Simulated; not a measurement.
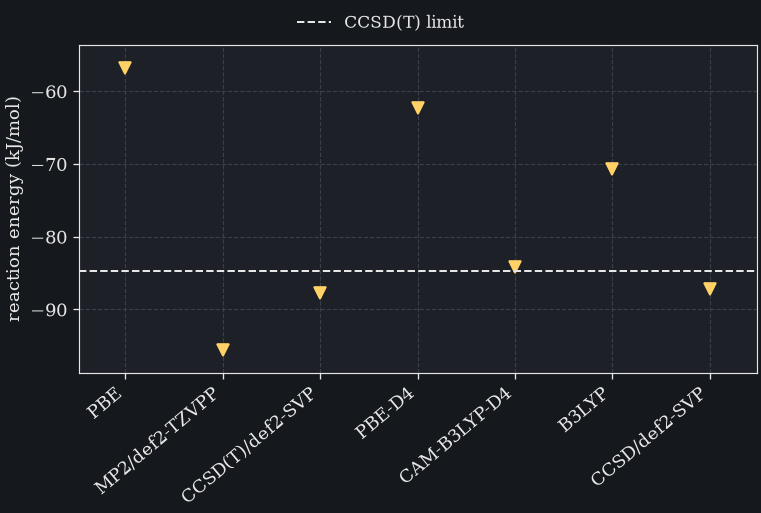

Electronic reaction energy of Si₂H₃Cl₃ (Cl[SiH2][SiH](Cl)Cl) + C₂H₉GeN (CC[NH][GeH3]) → C₂H₁₀ClGeNSi (CC[N]([GeH3])[SiH2]Cl) + SiH₂Cl₂ (Cl[SiH2]Cl) (SMILES in brackets) at several levels (functionals in def2-TZVPP unless a basis is named), isolated molecules at PBE0-D4 triple-zeta geometries, minima by their frequencies, no zero-point or thermal terms. The line is frozen-core CCSD(T) at the basis limit (MP2 extrapolated from triple and quadruple zeta, plus CCSD(T) less MP2 in a smaller set). No dispersion term is added to PBE and B3LYP. The distance of MP2/def2-TZVPP, CCSD(T)/def2-SVP and CCSD/def2-SVP to the limit includes basis error.

> What range do the values span, the line included?

From −95.6 kJ/mol (MP2/def2-TZVPP) to −56.8 kJ/mol (PBE).

> Give the values.

```
           level  kJ/mol  less CCSD(T) limit
             PBE   −56.8                27.9
  MP2/def2-TZVPP   −95.6               −10.9
CCSD(T)/def2-SVP   −87.7                −3.0
          PBE-D4   −62.3                22.4
    CAM-B3LYP-D4   −84.2                 0.5
           B3LYP   −70.7                14.0
   CCSD/def2-SVP   −87.1                −2.5
   CCSD(T) limit   −84.7                 0.0
```

Note: no scalar relativity up to krypton; outer-core shells are correlated without core-valence functions, which makes the correlated values less sure; one conformer of each flexible molecule.
